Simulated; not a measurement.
## Th16H2N: geometry relaxation (part 2 of 3)

Th16H2N (slab, 19 atoms in the cell); DFT PBEsol, scalar-relativistic, plane waves, PAW, no spin polarisation; cutoff 420 eV, 2×3×1 k-mesh, Gaussian smearing of 0.05 eV. The input holds or restrains some coordinates. It belongs to a series of runs on one base structure; here: end point A relaxed.

Geometry of the input (Å; fractional positions):
```
10.1600  0.0000  0.0000
0.0000  7.1842  0.0000
0.0000  0.0000  16.3882
Th 0.2500  0.2500  0.0610
Th 0.7500  0.2500  0.0610
Th 0.2500  0.7500  0.0610
Th 0.7500  0.7500  0.0610
Th 0.0000  0.0000  0.1706
Th 0.5000  0.0000  0.1706
Th 0.0000  0.5000  0.1706
Th 0.5000  0.5000  0.1706
Th 0.2500  0.2500  0.2802
Th 0.7500  0.2500  0.2802
Th 0.2500  0.7500  0.2802
Th 0.7500  0.7500  0.2802
Th 0.0000  0.0000  0.3898
Th 0.5000  0.0000  0.3898
Th 0.0000  0.5000  0.3898
Th 0.5000  0.5000  0.3898
N  0.0083  0.5101  0.5631
H  0.0862  0.4945  0.5997
H  -0.0697  0.5258  0.5997
```

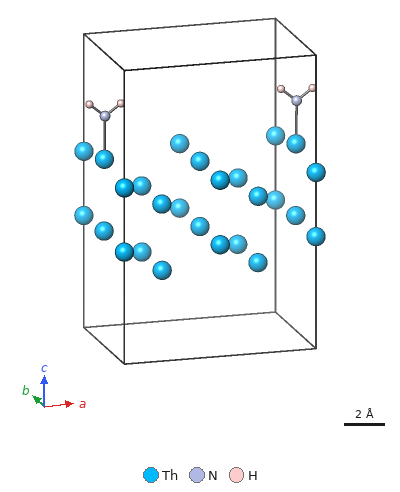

The geometry at step 4 of the log (ball-and-stick view of the cell of the calculation, with the vacuum cut short, seen slightly off an axis).

### Output, continued
```
--- Forces (eV/Å), atoms counted from 1 ---
  atom   1  Th    -0.07006985    -0.00094175     0.02643900
  atom   2  Th     0.06954433    -0.00197704     0.02718183
  atom   3  Th    -0.07730863    -0.00353198    -0.02251511
  atom   4  Th     0.07648979    -0.00299546    -0.02337741
  atom   5  Th    -0.00080262    -0.00162868    -0.00579225
  atom   6  Th     0.00317732     0.00095519     0.00233272
  atom   7  Th     0.00360409     0.00110028    -0.01224783
  atom   8  Th    -0.00017423     0.00256623     0.00079073
  atom   9  Th     0.00294507     0.00470605     0.00112033
  atom  10  Th    -0.00510183     0.00066523    -0.00035301
  atom  11  Th     0.00291116     0.00170626    -0.00126184
  atom  12  Th    -0.00556944     0.00138394    -0.00034862
  atom  13  Th    -0.00124715    -0.00018638     0.00183856
  atom  14  Th    -0.00099200    -0.00601132    -0.00017932
  atom  15  Th    -0.00039458    -0.00147049     0.00587496
  atom  16  Th     0.00213717     0.00313001    -0.00513412
  atom  17  N      0.00053610     0.00256629     0.00133072
  atom  18  H      0.00220449    -0.00068592     0.00276743
  atom  19  H     -0.00188963     0.00062883     0.00139121
  max |Σ_I F_I| component: 1.42e-4 eV/Å
--- Band table (eV) ---
  k-point 0: bands = ["-34.8815", "-34.8638", "-34.8595", "-34.7913", "-34.7893", "-34.7882", "-34.7643", "-34.6794", "-34.1848", "-34.1478", "-34.1302", "-34.0871", "-34.0728", "-34.0562", "-34.0379", "-34.0214", "-13.9972", "-13.6214", "-13.5937", "-13.5403", "-13.4797", "-13.4571", "-13.4029", "-13.3654", "-13.2511", "-13.2370", "-13.2350", "-13.1997", "-13.0808", "-13.0583", "-12.9805", "-12.9780", "-12.9200", "-12.9121", "-12.6574", "-12.5975", "-12.3436", "-12.3124", "-12.2875", "-12.2531", "-12.1505", "-12.1320", "-12.1259", "-12.0662", "-12.0591", "-12.0545", "-12.0381", "-12.0292", "-11.9347", "-11.9111", "-11.7872", "-11.7591", "-11.6976", "-11.6574", "-11.6267", "-11.5664", "-11.5516", "-11.5098", "-11.5036", "-11.4973", "-11.4838", "-11.4580", "-11.2872", "-11.2038", "-11.1330", "-3.3906", "-0.7177", "1.1560", "1.2939", "2.3529", "2.5581", "2.5798", "2.5836", "2.6212", "2.7503", "2.9914", "3.0365", "3.0503", "3.1596", "3.2538", "3.2594", "3.4451", "3.7776", "3.9333", "4.0700", "4.1738", "4.1912", "4.3838", "4.4769", "4.5021", "4.5046", "4.7259", "4.7345", "4.7463", "4.8496", "4.8618", "4.9168", "4.9361", "4.9460", "4.9988", "5.0207", "5.0643", "5.3468", "5.4615", "5.4703", "5.7547", "5.7963", "5.8203", "5.8208", "5.9121", "5.9312", "5.9447", "5.9539", "5.9656", "6.0621", "6.1038", "6.1191", "6.1642", "6.1687", "6.2299"]
  k-point 1: bands = ["-34.8602", "-34.8454", "-34.8431", "-34.8145", "-34.8066", "-34.8049", "-34.7483", "-34.6959", "-34.1658", "-34.1353", "-34.1212", "-34.1076", "-34.0776", "-34.0689", "-34.0379", "-34.0244", "-13.8575", "-13.4451", "-13.4121", "-13.4084", "-13.3758", "-13.3244", "-13.2756", "-13.2308", "-13.1852", "-13.1767", "-13.1707", "-13.0750", "-13.0272", "-13.0233", "-12.9945", "-12.9674", "-12.9365", "-12.9323", "-12.9169", "-12.7393", "-12.5751", "-12.5492", "-12.4955", "-12.4489", "-12.2585", "-12.1672", "-12.1385", "-12.1217", "-12.0807", "-12.0284", "-11.9898", "-11.9625", "-11.9327", "-11.8905", "-11.8413", "-11.7185", "-11.6976", "-11.6692", "-11.5971", "-11.5812", "-11.5675", "-11.5571", "-11.5324", "-11.5309", "-11.5253", "-11.5172", "-11.4952", "-11.3930", "-11.1027", "-3.3893", "-0.5581", "1.1697", "1.9287", "2.8787", "2.9715", "3.1141", "3.2083", "3.2861", "3.2994", "3.2999", "3.3371", "3.4107", "3.6139", "3.6507", "3.7696", "3.8550", "3.8968", "3.9348", "3.9638", "4.0623", "4.1138", "4.1698", "4.2365", "4.2970", "4.3600", "4.4502", "4.5296", "4.5502", "4.5548", "4.6059", "4.7558", "4.9481", "5.0616", "5.0996", "5.1122", "5.1726", "5.1780", "5.2668", "5.5614", "5.6056", "5.6487", "5.6666", "5.6781", "5.7480", "5.7497", "5.7740", "5.7988", "5.8370", "5.9374", "6.0888", "6.1131", "6.1251", "6.1363", "6.1828"]
  k-point 2: bands = ["-34.8767", "-34.8670", "-34.8608", "-34.7913", "-34.7891", "-34.7885", "-34.7648", "-34.6794", "-34.1850", "-34.1597", "-34.1112", "-34.0871", "-34.0746", "-34.0531", "-34.0458", "-34.0214", "-13.9892", "-13.5109", "-13.4846", "-13.4664", "-13.4530", "-13.4506", "-13.4145", "-13.3933", "-13.3664", "-13.3475", "-13.3157", "-13.3138", "-13.2057", "-13.1223", "-12.9296", "-12.8347", "-12.8284", "-12.8118", "-12.7993", "-12.7462", "-12.2925", "-12.2117", "-12.1914", "-12.1865", "-12.1769", "-12.1712", "-12.1522", "-12.1007", "-12.0639", "-12.0457", "-11.9759", "-11.9736", "-11.8380", "-11.8142", "-11.7842", "-11.7758", "-11.7260", "-11.7002", "-11.6799", "-11.6655", "-11.5230", "-11.5220", "-11.5212", "-11.4806", "-11.4567", "-11.4370", "-11.3349", "-11.2843", "-11.1198", "-3.3906", "-0.7132", "1.2961", "1.8116", "1.8916", "2.5443", "2.6500", "2.6685", "2.7498", "2.9252", "2.9383", "2.9516", "3.0732", "3.1189", "3.3417", "3.3501", "3.3818", "3.4092", "3.4329", "3.7868", "3.7944", "3.9926", "4.0357", "4.0576", "4.0640", "4.1554", "4.1811", "4.8975", "4.9290", "4.9664", "5.0122", "5.0802", "5.1132", "5.1322", "5.1911", "5.6474", "5.6866", "5.6906", "5.6983", "5.7885", "5.8934", "5.9548", "5.9692", "6.0430", "6.0611", "6.0680", "6.0943", "6.1042", "6.1044", "6.1191", "6.1202", "6.1208", "6.1724", "6.1741", "6.2033"]
  k-point 3: bands = ["-34.8566", "-34.8488", "-34.8431", "-34.8135", "-34.8074", "-34.8052", "-34.7486", "-34.6960", "-34.1655", "-34.1434", "-34.1186", "-34.0969", "-34.0867", "-34.0557", "-34.0445", "-34.0273", "-13.8561", "-13.3864", "-13.3835", "-13.3646", "-13.3495", "-13.3017", "-13.2836", "-13.2733", "-13.2525", "-13.1975", "-13.1661", "-13.1463", "-13.1454", "-13.1337", "-12.9885", "-12.9482", "-12.9070", "-12.8351", "-12.8260", "-12.7814", "-12.5371", "-12.5279", "-12.5043", "-12.4449", "-12.2184", "-12.1749", "-12.1517", "-12.1040", "-12.0523", "-11.9620", "-11.9431", "-11.9361", "-11.8929", "-11.8916", "-11.8083", "-11.7800", "-11.7603", "-11.7533", "-11.7307", "-11.7109", "-11.6302", "-11.5907", "-11.5311", "-11.5219", "-11.4989", "-11.4726", "-11.3453", "-11.3345", "-11.1028", "-3.3895", "-0.5575", "1.1839", "2.4341", "2.4983", "2.9935", "3.0103", "3.1804", "3.2177", "3.2294", "3.2764", "3.2840", "3.4128", "3.4616", "3.5615", "3.6092", "3.6438", "3.8484", "3.8967", "4.0098", "4.0197", "4.2252", "4.2506", "4.3039", "4.4012", "4.4947", "4.5296", "4.5378", "4.5791", "4.5997", "4.7188", "4.8087", "4.8496", "5.0894", "5.1739", "5.2205", "5.2365", "5.3903", "5.4658", "5.5433", "5.5457", "5.5871", "5.6870", "5.6921", "5.7221", "5.7305", "5.8195", "5.8345", "5.9023", "5.9108", "5.9277", "5.9512", "6.0277", "6.0504", "6.1361"]
--- Relaxed structure (20 steps of the walk, 20 accepted, 0 SCFs on fresh bases) ---
  F+E_penalty+E_count = -209297.29382427 eV   max|allowed force component| = 1.225e-2 eV/Å
  atoms:
    - { symbol: Th, position: [0.24999999999999997, 0.25, 0.06101969999999999] }
    - { symbol: Th, position: [0.75, 0.25, 0.06101969999999999] }
    - { symbol: Th, position: [0.24999999999999997, 0.7500000000000001, 0.06101969999999999] }
    - { symbol: Th, position: [0.75, 0.7500000000000001, 0.06101969999999999] }
    - { symbol: Th, position: [-4.1007249013013045e-5, 0.00034980955448563473, 0.15651227038280136] }
    - { symbol: Th, position: [0.5000236579795647, -0.003155226581258634, 0.15192050427158763] }
    - { symbol: Th, position: [-0.00010794809816472403, 0.499395181202456, 0.1565733235835611] }
    - { symbol: Th, position: [0.5000479849531749, 0.5026108511440798, 0.1519968975210934] }
    - { symbol: Th, position: [0.25485031024065397, 0.24935929985990904, 0.26471840830801263] }
    - { symbol: Th, position: [0.7451617954787493, 0.24960456401424022, 0.2648352007917713] }
    - { symbol: Th, position: [0.2532171384863595, 0.7494720987681555, 0.2653529581100661] }
    - { symbol: Th, position: [0.7468224787952947, 0.7496199425716736, 0.2654366268790586] }
    - { symbol: Th, position: [0.00012247402070149262, -0.009768162032226373, 0.3633170632103175] }
    - { symbol: Th, position: [0.4999481080075623, 0.0007041507780749637, 0.3581355389518003] }
    - { symbol: Th, position: [0.0001995374938016586, 0.5088315303213319, 0.36326853431261397] }
    - { symbol: Th, position: [0.49981830728129606, 0.49871056730245195, 0.3582098505454879] }
    - { symbol: N, position: [0.00013179321753563082, 0.749374366684259, 0.47029095236662155] }
    - { symbol: H, position: [0.08193390033629061, 0.7495036985051391, 0.5074862897773035] }
    - { symbol: H, position: [-0.08159127009987036, 0.7492535151499765, 0.5075530884193356] }
```

### Trajectory as extended XYZ (Å, eV, eV/Å), 20 frames, from step=1 to step=20
```
19
Lattice="10.1600 0.0000 0.0000 0.0000 7.1842 0.0000 0.0000 0.0000 16.3882" Properties=species:S:1:pos:R:3:forces:R:3 step=1 energy=-209294.64128
Th    2.5400    1.7961    1.0000    0.0027   0.0311   0.8543
Th    7.6200    1.7961    1.0000   -0.0063   0.0290   0.8534
Th    2.5400    5.3882    1.0000    0.0075  -0.0312   0.8497
Th    7.6200    5.3882    1.0000   -0.0017  -0.0292   0.8517
Th    0.0000    0.0000    2.7961   -0.0028  -0.0040  -0.0442
Th    5.0800    0.0000    2.7961   -0.0044  -0.0010  -0.1343
Th    0.0000    3.5921    2.7961   -0.0051   0.0043  -0.1710
Th    5.0800    3.5921    2.7961   -0.0038   0.0006  -0.1754
Th    2.5400    1.7961    4.5921    0.0728  -0.0879   0.0039
Th    7.6200    1.7961    4.5921   -0.0737  -0.0880  -0.0123
Th    2.5400    5.3882    4.5921    0.0718   0.0864  -0.0188
Th    7.6200    5.3882    4.5921   -0.0686   0.0918   0.0083
Th    0.0000    0.0000    6.3882    0.0106  -0.0218  -0.7022
Th    5.0800    0.0000    6.3882    0.0035   0.0002  -0.8140
Th    0.0000    3.5921    6.3882    0.0905   0.0567   2.0118
Th    5.0800    3.5921    6.3882    0.0039  -0.0003  -0.8450
N     0.0842    3.6648    9.2282   -0.0993  -0.0423  -3.4678
H     0.8762    3.5524    9.8282    0.9709  -0.1142   0.4605
H    -0.7079    3.7772    9.8282   -0.9681   0.1199   0.4940
19
Lattice="10.1600 0.0000 0.0000 0.0000 7.1842 0.0000 0.0000 0.0000 16.3882" Properties=species:S:1:pos:R:3:forces:R:3 step=2 energy=-209295.54573
Th    2.5400    1.7961    1.0000    0.0171   0.0456   0.8329
Th    7.6200    1.7961    1.0000   -0.0207   0.0435   0.8292
Th    2.5400    5.3882    1.0000    0.0224  -0.0446   0.8217
Th    7.6200    5.3882    1.0000   -0.0197  -0.0431   0.8306
Th   -0.0002   -0.0003    2.7811   -0.0032  -0.0005  -0.1753
Th    5.0797   -0.0001    2.7686    0.0038   0.0001  -0.2202
Th   -0.0004    3.5925    2.7905   -0.0022   0.0005   0.0960
Th    5.0797    3.5922    2.7642    0.0010  -0.0005  -0.2611
Th    2.5401    1.7920    4.5840   -0.0391   0.0213  -0.0470
Th    7.6208    1.7924    4.5829    0.0412   0.0235  -0.0536
Th    2.5404    5.3922    4.5814   -0.0368  -0.0214  -0.0549
Th    7.6210    5.3924    4.5849    0.0421  -0.0198  -0.0480
Th    0.0017   -0.0012    6.3071    0.0118  -0.0090  -0.5917
Th    5.0805    0.0000    6.2858   -0.0001   0.0009  -0.5780
Th    0.0100    3.5967    6.5782    0.0602   0.0439   1.4270
Th    5.0805    3.5921    6.2809    0.0001  -0.0002  -0.5194
N     0.0759    3.6586    9.0954   -0.0556  -0.0447  -1.9166
H     0.8803    3.5560    9.7208    0.2140  -0.0169  -0.2046
H    -0.7174    3.7758    9.7317   -0.2362   0.0211  -0.1661
19
Lattice="10.1600 0.0000 0.0000 0.0000 7.1842 0.0000 0.0000 0.0000 16.3882" Properties=species:S:1:pos:R:3:forces:R:3 step=3 energy=-209295.91565
Th    2.5400    1.7961    1.0000    0.0378   0.0802   0.8063
Th    7.6200    1.7961    1.0000   -0.0405   0.0765   0.8025
Th    2.5400    5.3882    1.0000    0.0425  -0.0783   0.7988
Th    7.6200    5.3882    1.0000   -0.0397  -0.0776   0.8034
Th   -0.0007   -0.0002    2.7326   -0.0013   0.0031  -0.1566
Th    5.0808    0.0001    2.7208    0.0044   0.0005  -0.2131
Th   -0.0005    3.5925    2.8295   -0.0001  -0.0019   0.0030
Th    5.0802    3.5920    2.7108    0.0033   0.0002  -0.2183
Th    2.5270    1.8032    4.5687   -0.0275  -0.0137  -0.1061
Th    7.6348    1.8040    4.5674    0.0316  -0.0120  -0.1063
Th    2.5279    5.3815    4.5657   -0.0241   0.0156  -0.1100
Th    7.6348    5.3818    4.5693    0.0286   0.0161  -0.1063
Th    0.0040   -0.0010    6.2013    0.0048   0.0085  -0.5051
Th    5.0803    0.0003    6.1875   -0.0021   0.0021  -0.4166
Th    0.0179    3.6032    6.7731   -0.0289  -0.0422  -2.0142
Th    5.0803    3.5922    6.2046   -0.0032  -0.0015  -0.3365
N     0.0689    3.6505    8.9218    0.0385   0.0437   2.1415
H     0.8690    3.5579    9.5766    0.0360  -0.0134  -0.5432
H    -0.7125    3.7725    9.5940   -0.0604  -0.0062  -0.5266
19
Lattice="10.1600 0.0000 0.0000 0.0000 7.1842 0.0000 0.0000 0.0000 16.3882" Properties=species:S:1:pos:R:3:forces:R:3 step=4 energy=-209296.33261
Th    2.5400    1.7961    1.0000    0.0251   0.0838   0.5768
Th    7.6200    1.7961    1.0000   -0.0256   0.0801   0.5739
Th    2.5400    5.3882    1.0000    0.0307  -0.0803   0.5716
Th    7.6200    5.3882    1.0000   -0.0257  -0.0806   0.5731
Th   -0.0008    0.0003    2.6500   -0.0011   0.0002  -0.1847
Th    5.0818    0.0003    2.6301    0.0041   0.0003  -0.1236
Th   -0.0005    3.5925    2.7953   -0.0017   0.0007  -0.0795
Th    5.0810    3.5921    2.6231    0.0042   0.0000  -0.1204
Th    2.5257    1.8025    4.4969    0.0189  -0.0248  -0.1871
Th    7.6377    1.8037    4.4963   -0.0136  -0.0232  -0.1849
Th    2.5271    5.3828    4.4929    0.0174   0.0264  -0.1890
Th    7.6373    5.3835    4.4984   -0.0140   0.0239  -0.1831
Th    0.0059   -0.0005    6.0364    0.0021   0.0027  -0.0986
Th    5.0803    0.0009    6.0329   -0.0028   0.0018  -0.1027
Th    0.0176    3.6008    6.5792    0.0083  -0.0020  -0.1524
Th    5.0801    3.5923    6.0661   -0.0034  -0.0009  -0.1012
N     0.0655    3.6482    8.8406   -0.0124   0.0100   0.0751
H     0.8790    3.5588    9.4693    0.0073  -0.0056  -0.3364
H    -0.7285    3.7709    9.4887   -0.0177  -0.0127  -0.3287
19
Lattice="10.1600 0.0000 0.0000 0.0000 7.1842 0.0000 0.0000 0.0000 16.3882" Properties=species:S:1:pos:R:3:forces:R:3 step=5 energy=-209296.54557
Th    2.5400    1.7961    1.0000    0.0037   0.0777   0.2504
Th    7.6200    1.7961    1.0000   -0.0007   0.0731   0.2453
Th    2.5400    5.3882    1.0000    0.0095  -0.0726   0.2437
Th    7.6200    5.3882    1.0000   -0.0002  -0.0727   0.2464
Th   -0.0012    0.0006    2.5531   -0.0028  -0.0006  -0.0322
Th    5.0834    0.0005    2.5527    0.0036  -0.0016  -0.0341
Th   -0.0009    3.5928    2.7280   -0.0017   0.0006  -0.0791
Th    5.0825    3.5924    2.5472    0.0026   0.0019   0.0142
Th    2.5360    1.7940    4.3971    0.0334  -0.0199   0.0312
Th    7.6292    1.7957    4.3988   -0.0310  -0.0194   0.0335
Th    2.5371    5.3928    4.3929    0.0299   0.0212   0.0317
Th    7.6286    5.3926    4.4014   -0.0308   0.0221   0.0344
Th    0.0074    0.0011    5.9315    0.0031  -0.0021  -0.1201
Th    5.0793    0.0018    5.9505   -0.0025   0.0007  -0.1272
Th    0.0197    3.6013    6.4162    0.0019  -0.0005  -0.2118
Th    5.0786    3.5925    5.9805   -0.0026  -0.0002  -0.1423
N     0.0597    3.6526    8.6628   -0.0145  -0.0151  -0.0170
H     0.8811    3.5549    9.2743    0.0211   0.0070  -0.1835
H    -0.7428    3.7584    9.2978   -0.0219   0.0006  -0.1823
19
Lattice="10.1600 0.0000 0.0000 0.0000 7.1842 0.0000 0.0000 0.0000 16.3882" Properties=species:S:1:pos:R:3:forces:R:3 step=6 energy=-209296.65035
Th    2.5400    1.7961    1.0000   -0.0123   0.0811   0.1364
Th    7.6200    1.7961    1.0000    0.0167   0.0771   0.1283
Th    2.5400    5.3882    1.0000   -0.0078  -0.0767   0.1270
Th    7.6200    5.3882    1.0000    0.0170  -0.0787   0.1302
Th   -0.0024    0.0002    2.5152   -0.0009   0.0000   0.0089
Th    5.0848   -0.0001    2.5172    0.0014   0.0004   0.0131
Th   -0.0020    3.5926    2.6676   -0.0005   0.0008   0.0178
Th    5.0837    3.5926    2.5292    0.0006  -0.0008  -0.0332
Th    2.5491    1.7844    4.3711    0.0449  -0.0138  -0.0579
Th    7.6162    1.7864    4.3754   -0.0449  -0.0141  -0.0542
Th    2.5492    5.4008    4.3671    0.0452   0.0107  -0.0554
Th    7.6155    5.4010    4.3784   -0.0456   0.0115  -0.0506
Th    0.0087   -0.0023    5.8621    0.0002   0.0027   0.0904
Th    5.0772    0.0015    5.8953    0.0001  -0.0001   0.0005
Th    0.0182    3.5954    6.2442   -0.0049  -0.0106  -0.1388
Th    5.0763    3.5920    5.9211   -0.0013   0.0013  -0.0307
N     0.0498    3.6291    8.4841    0.0324   0.0537  -0.0198
H     0.8843    3.5801    9.0824   -0.0254  -0.0154  -0.1178
H    -0.7540    3.7625    9.1092   -0.0149  -0.0291  -0.0939
```

The PBEsol relaxation behind this (19 atoms in its input) took 3 min of wall time on 4 threads of Intel Xeon 6975P-C (Granite Rapids), with a peak memory of 2.8 GiB. Launch command: `dft run input.yaml --threads 4 --pin off --max-ram 10240MiB --backend cpu --events-out ev --progress --plain --runs-dir out`. The host was shared with other jobs. The program was a development build.
